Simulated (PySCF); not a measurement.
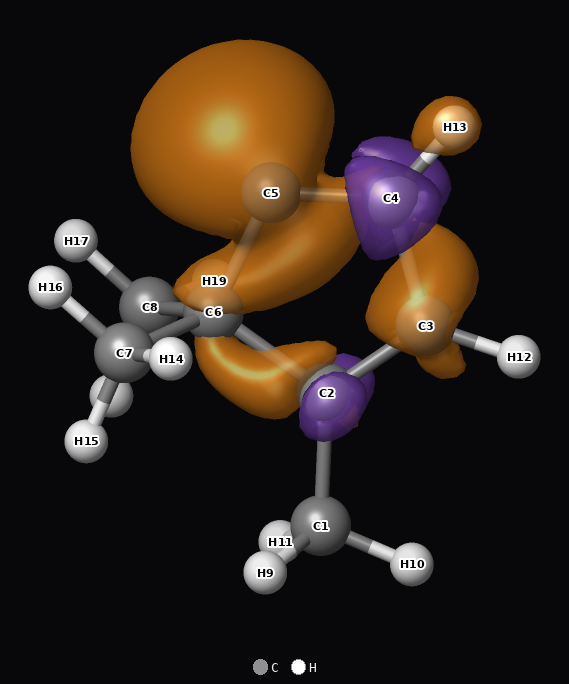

Figure 1: C$_{8}$H$_{11}$ (doublet). Isosurfaces of the spin density at +0.015 (orange) and −0.015 e/Å³ (purple), seen at a tilt.

Geometry: GFN2-xTB.

These are results of UKS B3LYP, pcH-1 on C H, non-relativistic, mean-field spin-orbit, GIAO in PySCF 2.14.0, density-fitted response routines, not measurements.

```
atom    x (Å)    y (Å)    z (Å)
   C   1.9667  -0.3947   0.0591
   C   0.7485   0.4449  -0.0693
   C   0.6783   1.7679  -0.2762
   C  -0.7226   2.1994  -0.3349
   C  -1.4617   1.1184  -0.1582
   C  -0.6645  -0.1303   0.0256
   C  -0.9262  -0.7706   1.3900
   C  -0.9387  -1.1332  -1.0974
   H   1.9968  -0.8849   1.0324
   H   2.8567   0.2214  -0.0477
   H   1.9862  -1.1707  -0.7065
   H   1.5053   2.4484  -0.3880
   H  -1.0320   3.2149  -0.4911
   H  -0.7026  -0.0652   2.1869
   H  -0.3056  -1.6549   1.5161
   H  -1.9700  -1.0650   1.4677
   H  -1.9829  -1.4363  -1.0783
   H  -0.3174  -2.0176  -0.9736
   H  -0.7240  -0.6829  -2.0639
```

**Describe the spin distribution.**

The unpaired spin (1 electron) lies mostly on C5 (about 0.8) and C6 (about 0.1), in electrons by Hirshfeld's partition.

Cost: the PySCF run behind this (19 atoms in its input) took 94 s of wall time on one thread of Arm Neoverse V1, with a peak memory of 0.97 GiB. The host was shared with other jobs, which can slow a run.
